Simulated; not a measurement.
Zn₃₂Se₃₁As: several calculations on one system

## 1. Relaxation

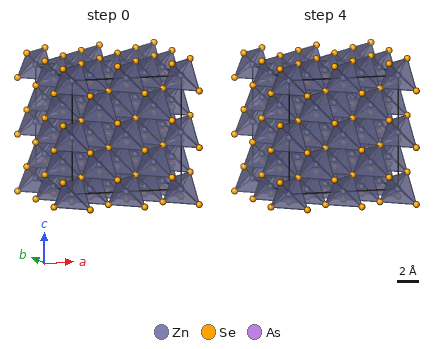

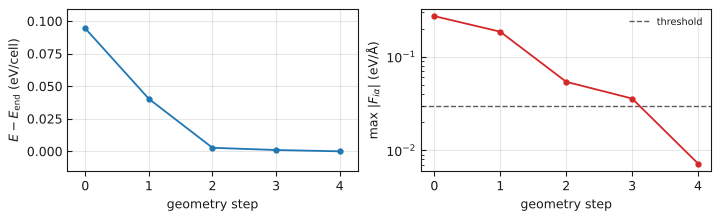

First and last geometry of a relaxation of a defect cell of composition Zn32Se31As (cell charge +1), with the history of the run. The picture is a polyhedral view of the cell of the calculation, seen slightly off an axis.

Theory: DFT, HSE06, PAW, plane waves. Set-up: plane-wave cutoff 420 eV; k-point mesh 1 × 1 × 1; mesh shifted by (0.25, 0.25, 0.25); collinear spin; atoms relaxed in a fixed cell; force threshold 0.03 eV/Å; at most 80 steps.

> Did the run converge, and what did it change?

It converged. The largest moves, 0.11 Å, are those of Zn atoms. By element the largest moves are Zn 0.11 Å, As 0.04 Å, Se 0.04 Å. The cell stays as it was. Among the contacts that change: As–Zn 2.433 → 2.558 Å, As–Zn 2.369 → 2.406 Å, Se–Zn 2.458 → 2.431 Å, Se–Zn 2.421 → 2.394 Å. Among the angles between lasting bonds that change: Se–Zn–As 108.6° → 105.0°, Zn–Se–Zn 110.3° → 107.0°, Se–Zn–Se 109.7° → 112.9°. The energy falls by 94.4 meV per cell of the calculation in 4 geometry steps. Largest force component: 0.27 eV/Å at the start, 0.0072 eV/Å at the end.

```json
{"step": "0", "E − E(0), meV/atom": "0.00", "largest force component, eV/Å": "0.2714"}
{"step": "1", "E − E(0), meV/atom": "-0.85", "largest force component, eV/Å": "0.1849"}
{"step": "2", "E − E(0), meV/atom": "-1.43", "largest force component, eV/Å": "0.0539"}
{"step": "3", "E − E(0), meV/atom": "-1.46", "largest force component, eV/Å": "0.0357"}
{"step": "4", "E − E(0), meV/atom": "-1.48", "largest force component, eV/Å": "0.0072"}
```

Limits of the set-up: the cell is charged, on a uniform background, and energies carry no finite-size correction.

## 2. Relaxation

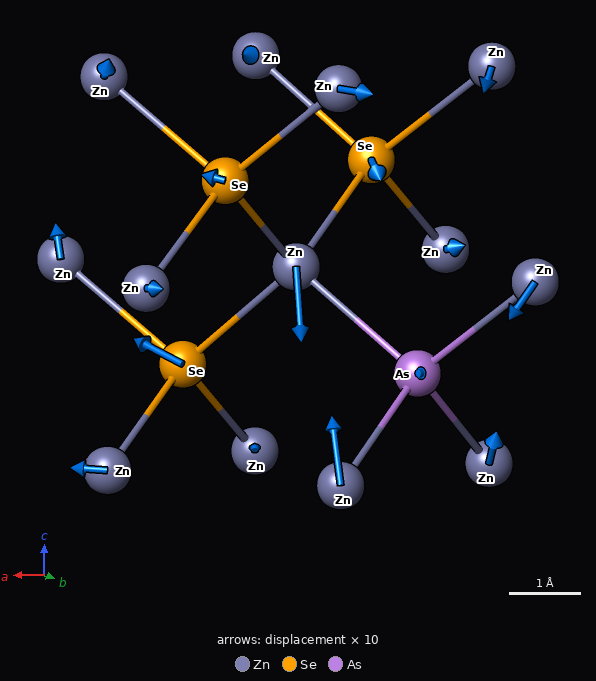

This is a relaxation of a defect cell of composition Zn₃₂Se₃₁As. The starting structure is drawn; blue arrows show the displacements, 10 times their true length.

The picture is a ball-and-stick view of the atoms within 4.2 Å of the atom that moves most (axes of the cell of the calculation), seen from a free direction.

The calculation used an electronic-structure code, DFT, PBEsol, PAW, plane waves. Set-up: plane-wave cutoff 420 eV; k-point mesh 1 × 1 × 1; mesh shifted by (0.25, 0.25, 0.25); collinear spin; atoms relaxed in a fixed cell; force threshold 0.03 eV/Å; at most 80 steps.

What happened in the run?

Answer. The atom that moves furthest is a Zn atom (0.12 Å along [0 1 −2]). Largest moves by element: Zn 0.12 Å, Se 0.09 Å, As 0.02 Å. The lattice vectors keep their values. Near-neighbour distances that change, for instance: As–Zn 2.477 → 2.394 Å, Se–Zn 2.368 → 2.441 Å, As–Zn 2.429 → 2.362 Å, As–Zn 2.488 → 2.431 Å. Among the angles between lasting bonds that change: Se–Zn–As 107.1° → 113.0°, Se–Zn–Se 110.7° → 106.6°, Zn–As–Zn 108.8° → 105.2°. Over 4 geometry steps the energy falls by 0.421 eV per cell of the calculation. The largest force component goes from 0.72 to 0.02 eV/Å. The run took 14 s on 1 × NVIDIA GB300 Max-Q with 8 threads of Arm Neoverse-V2, peak memory 2.5 GiB.

## 3. Defect

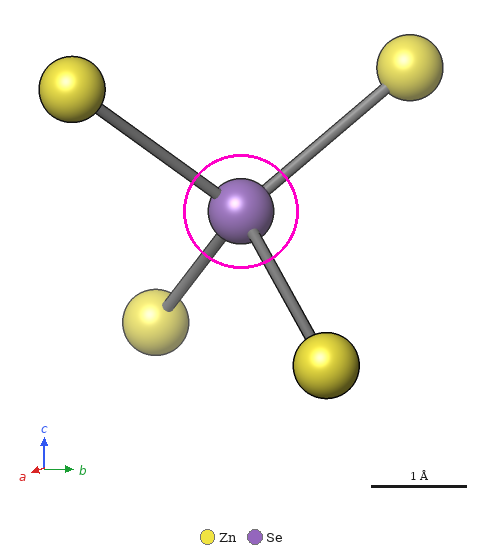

Perfect ZnSe. Style: ball-and-stick. Shown: the atoms within 3.8 Å of one point, slightly off an axis.

Method: DFT, HSE06, PAW, plane waves. Settings: plane-wave cutoff 420 eV; k-point mesh 1 × 1 × 1; mesh shifted by (0.25, 0.25, 0.25); collinear spin. Fermi-Dirac smearing of 0.01 eV. A uniform background neutralises the charged cell. The axes drawn are those of the host's conventional cell.

A selenium atom is replaced by arsenic at the ringed place, in charge state +1. The supercell has 64 sites, and the atoms are relaxed at the host's cell.

How do the neighbours respond?

Answer. In the host the Se atom has 4 Zn at 2.44 Å; the As atom ends with 4 Zn at 2.41 to 2.56 Å. Of the host's atoms, a zinc atom moves furthest from its site, by 0.11 Å. The As atom itself moves 0.08 Å from where it was put.

The relaxed defect, seen from the same direction:

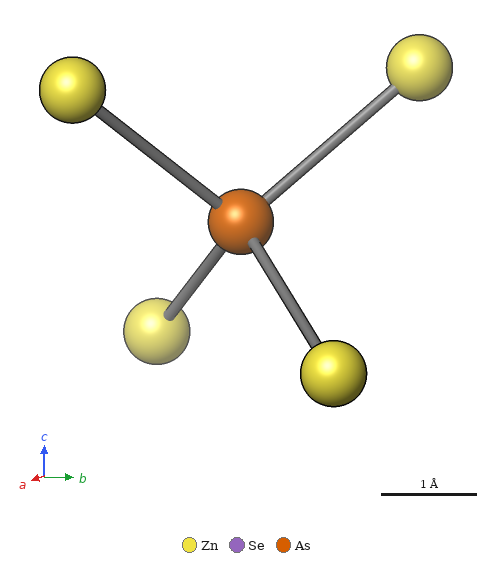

Limits of the set-up: the cell is charged, on a uniform background, and energies carry no finite-size correction.

## 4. Defect

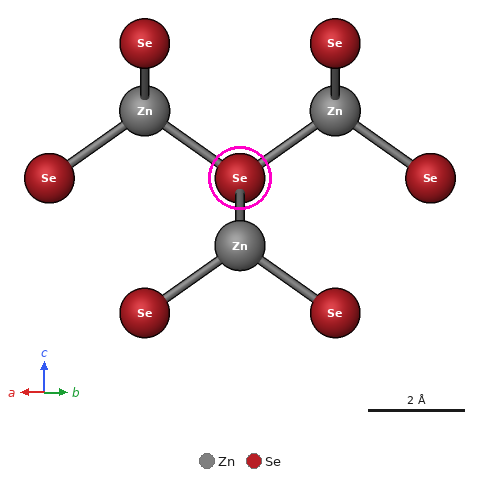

Perfect ZnSe. A ball-and-stick model of the atoms within 4.6 Å of one point, in a slice 5.0 Å thick across the line of sight, seen along [110].

The calculation used an electronic-structure code, DFT, HSE06, PAW, plane waves. Settings: plane-wave cutoff 420 eV; k-point mesh 1 × 1 × 1; mesh shifted by (0.25, 0.25, 0.25); collinear spin. Fermi-Dirac smearing of 0.01 eV. The axes drawn are those of the host's conventional cell.

A selenium atom is replaced by arsenic at the ringed place, in charge state 0. The supercell has 64 sites, and the atoms are relaxed at the host's cell.

> Predict the relaxed surroundings of the defect.

In the host the Se atom has 4 Zn at 2.44 Å; the As atom ends with 4 Zn at 2.38 to 2.53 Å. Of the host's atoms, a zinc atom moves furthest from its site, by 0.13 Å. The As atom itself moves 0.08 Å from where it was put.

The relaxed defect, seen from the same direction:

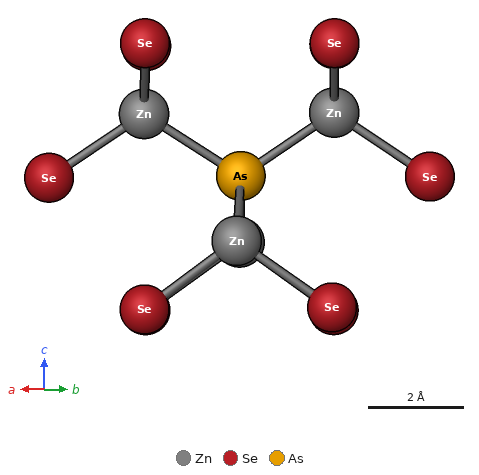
